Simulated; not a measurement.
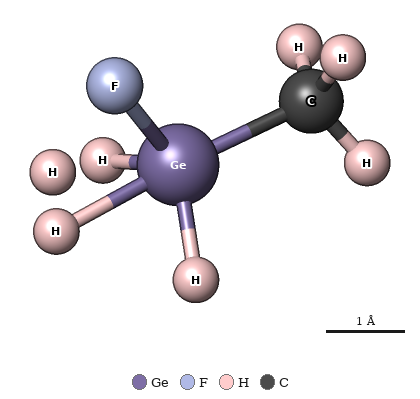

Fig. 1: The starting structure (ball-and-stick view, seen at a tilt). Sticks mark near contacts. Bond lengths as drawn: C–Ge 1.96 Å, C–H 1.11 Å, F–Ge 2.03 Å and Ge–H 1.55 to 1.85 Å.

**Geometry relaxation of CH7FGe**

The run: geometry relaxation of CH7FGe. Method and program: RKS PBE/def2-SVP.

The input holds or restrains some coordinates. It belongs to a series of runs on one base structure; here: pulled along the bonds that form and break, towards end A.

Input file
```yaml
crystal:
  periodic: [false, false, false]
  atoms:
    - { symbol: Ge, position_ang: [0.0, 0.0, 0.0] }
    - { symbol: F, position_ang: [0.0, 0.0, 2.03] }
    - { symbol: H, position_ang: [1.4616, 0.0, -0.5162] }
    - { symbol: C, position_ang: [-0.9232, 1.5994, -0.6527] }
    - { symbol: H, position_ang: [-1.9758, 1.3458, -0.8971] }
    - { symbol: H, position_ang: [-0.9048, 2.384, 0.1322] }
    - { symbol: H, position_ang: [-0.4128, 1.976, -1.5636] }
    - { symbol: H, position_ang: [-0.73, -1.2648, -0.5162] }
    - { symbol: H, position_ang: [0.9656, -1.4663, 0.5833] }
    - { symbol: H, position_ang: [0.7237, -1.0989, 1.5287] }
basis:
  gaussian: { orbitals: def2-SVP }
hamiltonian:
  xc: pbe
relax:
  f_tol: 0.15
  max_steps: 25
  restrain:
    - { distance: [0, 8], at: 2.75, k: 30.0 }
    - { distance: [9, 1], at: 2.12, k: 30.0 }
    - { distance: [0, 1], at: 1.68, k: 30.0 }
    - { distance: [9, 8], at: 0.66, k: 30.0 }
output:
  orbitals: {}
```

Command:
```bash
dft run input.yaml --threads 2 --pin off --max-ram 3072MiB --backend cpu --events-out ev --progress --plain --runs-dir out
```

Output
```
The last accepted step is kept in [file] (removed where the run ends without a failure and the disk answers)
Engine: dft, aarch64-unknown-linux-gnu
Functional definition: PBE
  parameter kappa = 0.804
  parameter beta = 0.06672455060314922
  exchange = pbe_x(kappa = kappa, mu = beta*pi^2/3)
  correlation = pbe_c(beta = beta)
1063 factors; their error is unknown
mean field evaluation 1: about -60353.3294 eV, gradient 6.1e1 eV
mean field evaluation 2: about -60337.6915 eV, gradient 1.0e2 eV
mean field evaluation 4: about -60360.8757 eV, gradient 1.0e1 eV
mean field evaluation 8: about -60361.0879 eV, gradient 1.2e-1 eV
mean field evaluation 16: about -60361.0311 eV, gradient 7.0e-5 eV
mean field -60361.03105588 eV, -2218.2269771272 hartree, gradient 1.8e-5 eV, S^2 0.000000; 0 other end points of the search recorded, 0 dependent functions left out
the calculation of the forces begins
reference -60361.03109067 eV, -2218.2269784057 hartree; 27, 27 occupied and 68, 68 virtual orbitals, 1063 factors
relax step   1: F+E_penalty+E_count = -60361.03105588 eV  Δ(F+E_penalty+E_count) = +0.000e0 eV  max|allowed force component| = 3.243e0 eV/Å  E_restraint = 23.78648845 eV  max|allowed force component, restraints' pulls added| = 2.217e1 eV/Å  Δτ_max = 0.0000 Å  (27 SCF iters, accepted)
  distance Ge 0 - H 8 = 1.8500 Å
  distance H 9 - F 1 = 1.4081 Å
  distance Ge 0 - F 1 = 2.0300 Å
  distance H 9 - H 8 = 1.0427 Å
these checks for a lower state are left out or cut short: starts, cluster_reference, orbital_swaps, neighbouring_geometries, increment
1063 factors; their error is unknown
mean field -60361.91198731 eV, -2218.2593507602 hartree, gradient 1.5e-5 eV, S^2 0.000000; 0 other end points of the search recorded, 0 dependent functions left out
the calculation of the forces begins
reference -60361.91202191 eV, -2218.2593520316 hartree; 27, 27 occupied and 68, 68 virtual orbitals, 1063 factors
relax step   2: F+E_penalty+E_count = -60361.91198731 eV  Δ(F+E_penalty+E_count) = -8.809e-1 eV  max|allowed force component| = 2.242e0 eV/Å  E_restraint = 10.54474030 eV  max|allowed force component, restraints' pulls added| = 1.513e1 eV/Å  Δτ_max = 0.1948 Å  (33 SCF iters, accepted)
  distance Ge 0 - H 8 = 2.1416 Å
  distance H 9 - F 1 = 1.6518 Å
  distance Ge 0 - F 1 = 1.9593 Å
  distance H 9 - H 8 = 0.8488 Å
these checks for a lower state are left out or cut short: starts, cluster_reference, orbital_swaps, neighbouring_geometries, increment
1063 factors; their error is unknown
mean field evaluation 32: about -60362.1945 eV, gradient 3.7e-4 eV
mean field -60362.19445935 eV, -2218.2697314162 hartree, gradient 1.3e-5 eV, S^2 0.000000; 0 other end points of the search recorded, 0 dependent functions left out
the calculation of the forces begins
reference -60362.19449333 eV, -2218.2697326650 hartree; 27, 27 occupied and 68, 68 virtual orbitals, 1063 factors
relax step   3: F+E_penalty+E_count = -60362.19445935 eV  Δ(F+E_penalty+E_count) = -2.825e-1 eV  max|allowed force component| = 4.223e0 eV/Å  E_restraint = 2.51610960 eV  max|allowed force component, restraints' pulls added| = 8.499e0 eV/Å  Δτ_max = 0.1945 Å  (33 SCF iters, accepted)
  distance Ge 0 - H 8 = 2.4173 Å
  distance H 9 - F 1 = 1.9489 Å
  distance Ge 0 - F 1 = 1.8369 Å
  distance H 9 - H 8 = 0.7159 Å
these checks for a lower state are left out or cut short: starts, cluster_reference, orbital_swaps, neighbouring_geometries, increment
1063 factors; their error is unknown
mean field -60362.61699737 eV, -2218.2852594019 hartree, gradient 1.0e-5 eV, S^2 0.000000; 0 other end points of the search recorded, 0 dependent functions left out
the calculation of the forces begins
reference -60362.61703142 eV, -2218.2852606532 hartree; 27, 27 occupied and 68, 68 virtual orbitals, 1063 factors
relax step   4: F+E_penalty+E_count = -60362.61699737 eV  Δ(F+E_penalty+E_count) = -4.225e-1 eV  max|allowed force component| = 2.914e0 eV/Å  E_restraint = 0.37392719 eV  max|allowed force component, restraints' pulls added| = 3.460e0 eV/Å  Δτ_max = 0.1948 Å  (27 SCF iters, accepted)
  distance Ge 0 - H 8 = 2.6218 Å
  distance H 9 - F 1 = 2.0941 Å
  distance Ge 0 - F 1 = 1.7485 Å
  distance H 9 - H 8 = 0.7159 Å
these checks for a lower state are left out or cut short: starts, cluster_reference, orbital_swaps, neighbouring_geometries, increment
1063 factors; their error is unknown
mean field -60362.97972957 eV, -2218.2985895644 hartree, gradient 2.6e-5 eV, S^2 0.000000; 0 other end points of the search recorded, 0 dependent functions left out
the calculation of the forces begins
reference -60362.97976451 eV, -2218.2985908484 hartree; 27, 27 occupied and 68, 68 virtual orbitals, 1063 factors
relax step   5: F+E_penalty+E_count = -60362.97972957 eV  Δ(F+E_penalty+E_count) = -3.627e-1 eV  max|allowed force component| = 1.484e0 eV/Å  E_restraint = 0.09237137 eV  max|allowed force component, restraints' pulls added| = 6.213e-1 eV/Å  Δτ_max = 0.1908 Å  (27 SCF iters, accepted)
  distance Ge 0 - H 8 = 2.7530 Å
  distance H 9 - F 1 = 2.1433 Å
  distance Ge 0 - F 1 = 1.7239 Å
  distance H 9 - H 8 = 0.7206 Å
these checks for a lower state are left out or cut short: starts, cluster_reference, orbital_swaps, neighbouring_geometries, increment
1063 factors; their error is unknown
mean field -60363.03654996 eV, -2218.3006776753 hartree, gradient 7.8e-6 eV, S^2 0.000000; 0 other end points of the search recorded, 0 dependent functions left out
the calculation of the forces begins
reference -60363.03658492 eV, -2218.3006789601 hartree; 27, 27 occupied and 68, 68 virtual orbitals, 1063 factors
relax step   6: F+E_penalty+E_count = -60363.03654996 eV  Δ(F+E_penalty+E_count) = -5.682e-2 eV  max|allowed force component| = 1.521e0 eV/Å  E_restraint = 0.09034536 eV  max|allowed force component, restraints' pulls added| = 3.288e-1 eV/Å  Δτ_max = 0.1638 Å  (27 SCF iters, accepted)
  distance Ge 0 - H 8 = 2.7563 Å
  distance H 9 - F 1 = 2.1257 Å
  distance Ge 0 - F 1 = 1.7264 Å
  distance H 9 - H 8 = 0.7216 Å
these checks for a lower state are left out or cut short: starts, cluster_reference, orbital_swaps, neighbouring_geometries, increment
1063 factors; their error is unknown
mean field -60363.04961127 eV, -2218.3011576695 hartree, gradient 2.3e-5 eV, S^2 0.000000; 0 other end points of the search recorded, 0 dependent functions left out
the calculation of the forces begins
reference -60363.04964629 eV, -2218.3011589565 hartree; 27, 27 occupied and 68, 68 virtual orbitals, 1063 factors
relax step   7: F+E_penalty+E_count = -60363.04961127 eV  Δ(F+E_penalty+E_count) = -1.306e-2 eV  max|allowed force component| = 1.430e0 eV/Å  E_restraint = 0.09001962 eV  max|allowed force component, restraints' pulls added| = 9.210e-2 eV/Å  Δτ_max = 0.1397 Å  (27 SCF iters, accepted)
  distance Ge 0 - H 8 = 2.7592 Å
  distance H 9 - F 1 = 2.1257 Å
  distance Ge 0 - F 1 = 1.7251 Å
  distance H 9 - H 8 = 0.7221 Å
1063 factors; their error is unknown
mean field evaluation 64: about -60363.0496 eV, gradient 2.3e-5 eV
```

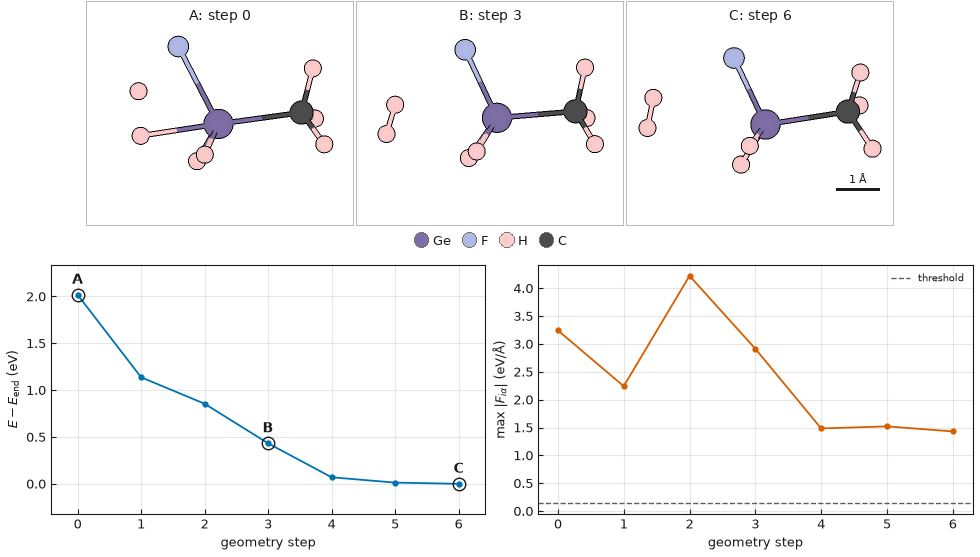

Fig. 2: Frames of the restrained relaxation (ball-and-stick view, seen on its broad side) above the curves, on which the letters mark them (the first geometry is step 0 here and step 1 in the log).

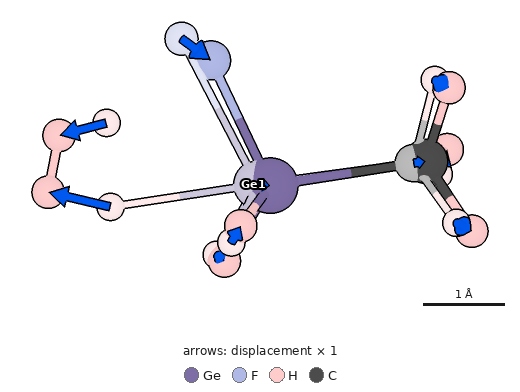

Fig. 3: Start (faint) and end (solid) with the displacements as blue arrows, at true length (ball-and-stick view, seen on its broad side). The two geometries are laid on each other by the best rigid fit. After 6 geometry steps the energy has fallen by 2.019 eV. The largest force component goes from 3.2 to 1.4 eV/Å. The atom that moves furthest after the best rigid fit is H9 (0.79 Å). Largest moves by element: H 0.79 Å, F 0.48 Å, Ge 0.16 Å, C 0.15 Å. Distances before and after: Ge1–H9 1.850 → 2.759 Å, H9–H10 1.043 → 0.722 Å, Ge1–F2 2.030 → 1.725 Å, Ge1–C4 1.959 → 1.953 Å. New bonds form: H9–H10 (1.04 → 0.72 Å). Among the angles that change: F2–Ge1–C4 109.5° → 105.5°, H3–Ge1–H8 109.5° → 111.9°, H3–Ge1–C4 109.5° → 111.8°. (Atoms are counted from 1 in the order of the input.)

```
mean field -60363.04961127 eV, -2218.3011576695 hartree, gradient 2.3e-5 eV, S^2 0.000000; 1 other end points of the search recorded, 0 dependent functions left out
the calculation of the forces begins
reference -60363.04964629 eV, -2218.3011589565 hartree; 27, 27 occupied and 68, 68 virtual orbitals, 1063 factors
Total energy: -60363.04964629 eV, -2218.3011589565 hartree
Atom 0 at    -0.043298     0.133503    -0.090046 Å, force     0.064912     0.148172    -1.430301 eV/Å
Atom 1 at    -0.225180     0.098732     1.625043 Å, force    -0.254252     0.133396     1.368828 eV/Å
Atom 2 at     1.474642     0.232610    -0.394827 Å, force     0.014537     0.007322     0.010775 eV/Å
Atom 3 at    -1.008410     1.722930    -0.685675 Å, force    -0.040851     0.060925    -0.032707 eV/Å
Atom 4 at    -2.101174     1.549164    -0.658555 Å, force    -0.006731     0.001542     0.001644 eV/Å
Atom 5 at    -0.768748     2.570619    -0.014643 Å, force     0.014958     0.017346    -0.019010 eV/Å
Atom 6 at    -0.713784     1.991738    -1.720397 Å, force    -0.011924    -0.012390     0.024845 eV/Å
Atom 7 at    -0.661107    -1.177218    -0.644671 Å, force    -0.000274    -0.008080    -0.006159 eV/Å
Atom 8 at     1.261766    -2.001311     1.072898 Å, force     0.825107    -1.101070    -1.324265 eV/Å
Atom 9 at     0.989592    -1.645567     1.639271 Å, force    -0.605482     0.752837     1.406350 eV/Å
Dipole moment:    -0.046802     0.140604    -0.377832 e Å
```

Trajectory as extended XYZ (Å, eV, eV/Å), 7 frames, from step=1 to step=7
```
10
Properties=species:S:1:pos:R:3:forces:R:3 step=1 energy=-60361.03106
Ge    0.0000    0.0000    0.0000    0.2326  -0.2678   0.2898
F     0.0000    0.0000    2.0300   -0.4828   0.7927  -1.5642
H     1.4616    0.0000   -0.5162    0.0161   0.5450  -0.2878
C    -0.9232    1.5994   -0.6527   -0.3788   0.4375   0.7068
H    -1.9758    1.3458   -0.8971    0.0885   0.0649   0.0798
H    -0.9048    2.3840    0.1322   -0.1074   0.1108  -0.2036
H    -0.4128    1.9760   -1.5636    0.0866  -0.1593   0.1244
H    -0.7300   -1.2648   -0.5162   -0.3445   0.1386  -0.1347
H     0.9656   -1.4663    0.5833    0.0706  -0.2696   3.2432
H     0.7237   -1.0989    1.5287    0.8191  -1.3927  -2.2537
10
Properties=species:S:1:pos:R:3:forces:R:3 step=2 energy=-60361.91199
Ge   -0.0682    0.1039    0.0205    1.4994  -2.2419   0.8997
F    -0.0593    0.0906    1.9797   -0.5171   0.8071  -2.2369
H     1.4510    0.0074   -0.5152   -0.7525   0.4887   0.3121
C    -0.9345    1.6174   -0.6529   -0.8021   1.1905  -0.0385
H    -1.9775    1.3469   -0.8968   -0.0983   0.2013   0.0170
H    -0.9067    2.3888    0.1321   -0.1862   0.4029  -0.0794
H    -0.4118    1.9750   -1.5629    0.0014  -0.0433   0.1021
H    -0.7307   -1.2546   -0.5143   -0.0216   0.7188   0.3581
H     1.0459   -1.5899    0.7107   -0.0574   0.0071   1.8381
H     0.7960   -1.2102    1.4275    0.9345  -1.5313  -1.1723
10
Properties=species:S:1:pos:R:3:forces:R:3 step=3 energy=-60362.19446
Ge   -0.1307    0.1988    0.0498    2.6815  -4.2226   0.3254
F    -0.1342    0.2047    1.8867   -0.2763   0.4138  -1.3333
H     1.4278    0.0154   -0.4999   -1.1196   0.5963   0.6061
C    -0.9528    1.6462   -0.6595   -1.1705   1.9248  -0.6419
H    -1.9841    1.3537   -0.8987   -0.3246   0.3258  -0.0732
H    -0.9124    2.4019    0.1309   -0.2855   0.6977  -0.0139
H    -0.4125    1.9776   -1.5640   -0.0484   0.0871   0.0078
H    -0.7270   -1.2341   -0.4997    0.0202   1.0897   0.6014
H     1.1315   -1.7205    0.8022    0.8905  -1.3972  -1.4134
H     0.8988   -1.3685    1.3805   -0.3673   0.4845   1.9351
10
Properties=species:S:1:pos:R:3:forces:R:3 step=4 energy=-60362.61700
Ge   -0.1342    0.2034    0.0351    1.8820  -2.9138  -1.0810
F    -0.1732    0.2631    1.7821   -0.1264   0.1734   0.5970
H     1.3778    0.0438   -0.4703   -0.4911   0.4506   0.3927
C    -0.9740    1.6795   -0.6677   -0.7059   1.1695  -0.4030
H    -2.0017    1.3752   -0.9035   -0.3497   0.3667  -0.1153
H    -0.9270    2.4331    0.1271   -0.2587   0.5837  -0.0574
H    -0.4200    1.9907   -1.5677   -0.1080   0.2222  -0.1057
H    -0.7282   -1.1848   -0.4712   -0.1660   0.5178   0.3676
H     1.2298   -1.8721    0.8751    0.8935  -1.3886  -1.3070
H     0.9552   -1.4567    1.3895   -0.5698   0.8184   1.7121
10
Properties=species:S:1:pos:R:3:forces:R:3 step=5 energy=-60362.97973
Ge   -0.0946    0.1530   -0.0514    0.1562  -0.5977  -1.1161
F    -0.1422    0.2124    1.6708   -0.1203   0.1742   1.4836
H     1.3815    0.1269   -0.4526    0.3691   0.0649  -0.1097
C    -0.9977    1.7122   -0.6824   -0.1960   0.2768  -0.1832
H    -2.0439    1.4526   -0.9154   -0.1359   0.1832  -0.0455
H    -0.9541    2.4854    0.1034   -0.0634   0.1743  -0.0235
H    -0.4740    2.0572   -1.5910   -0.1048   0.1953  -0.1028
H    -0.7910   -1.1615   -0.4592   -0.1130  -0.1197  -0.0768
H     1.2943   -1.9849    0.9876    0.7966  -1.2234  -1.2749
H     1.0260   -1.5781    1.5185   -0.5885   0.8721   1.4489
10
Properties=species:S:1:pos:R:3:forces:R:3 step=6 energy=-60363.03655
Ge   -0.0505    0.1088   -0.0791   -0.1763   0.4397  -1.5206
F    -0.1662    0.1521    1.6428   -0.1557   0.0795   1.3285
H     1.4536    0.1723   -0.4623   -0.0179   0.0092   0.0471
C    -1.0156    1.7216   -0.6785    0.0887  -0.0409  -0.0743
H    -2.1021    1.5430   -0.7918    0.0092  -0.0789   0.0276
H    -0.8751    2.5475    0.0453    0.0578  -0.0471   0.0761
H    -0.6116    2.0594   -1.6535   -0.0151  -0.0306  -0.0442
H    -0.7163   -1.1988   -0.5873    0.0023   0.0035   0.0532
H     1.2862   -2.0070    1.0757    0.8392  -1.1649  -1.2859
H     1.0019   -1.6238    1.6171   -0.6321   0.8305   1.3926
10
Properties=species:S:1:pos:R:3:forces:R:3 step=7 energy=-60363.04961
Ge   -0.0433    0.1335   -0.0900    0.0649   0.1482  -1.4303
F    -0.2252    0.0987    1.6250   -0.2543   0.1334   1.3688
H     1.4746    0.2326   -0.3948    0.0145   0.0073   0.0108
C    -1.0084    1.7229   -0.6857   -0.0409   0.0609  -0.0327
H    -2.1012    1.5492   -0.6586   -0.0067   0.0015   0.0016
H    -0.7687    2.5706   -0.0146    0.0150   0.0173  -0.0190
H    -0.7138    1.9917   -1.7204   -0.0119  -0.0124   0.0248
H    -0.6611   -1.1772   -0.6447   -0.0003  -0.0081  -0.0062
H     1.2618   -2.0013    1.0729    0.8251  -1.1011  -1.3243
H     0.9896   -1.6456    1.6393   -0.6055   0.7528   1.4063
```

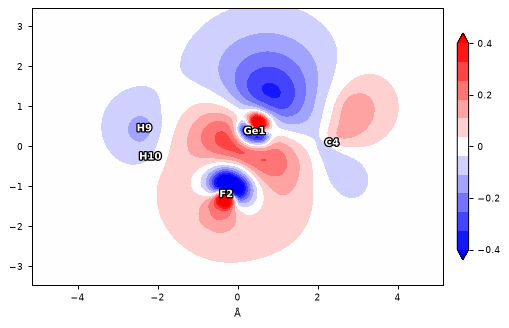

Fig. 4: The LUMO on the plane of atoms F2, Ge1 and C4 (values in Å⁻³ᐟ²; the overall sign is arbitrary). Its weight (Hirshfeld) is mainly on Ge1 (55 %) and F2 (20 %). Its energy is −0.06 eV.

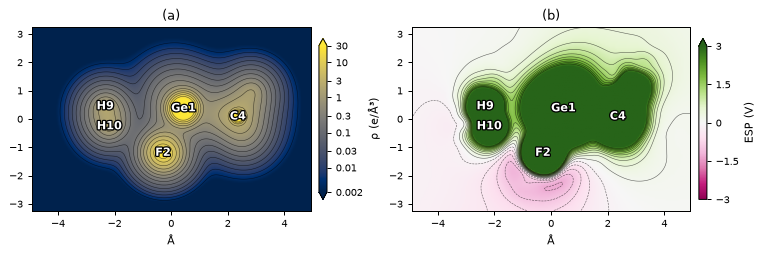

Fig. 5: (a) total electron density; (b) molecular electrostatic potential on the plane of atoms F2, Ge1 and C4. C–Ge (1.95 Å): ρ is about 0.88 e/Å³ halfway. H–H (0.72 Å): ρ at the midpoint is about 1.8 e/Å³.

Results in brief

- outcome: converged under the restraints of the input
- total energy: −60363.0496 eV
- mean-field energy: −60363.0496 eV
- largest force (length of the vector) at the end, held atoms and coordinates included: 1.910 eV/Å
- hardware: 2 threads of Arm Neoverse V1, 24 GiB of memory available, shared host
- wall time: 12 s (CPU time 23 s)
- peak memory: 0.13 GiB
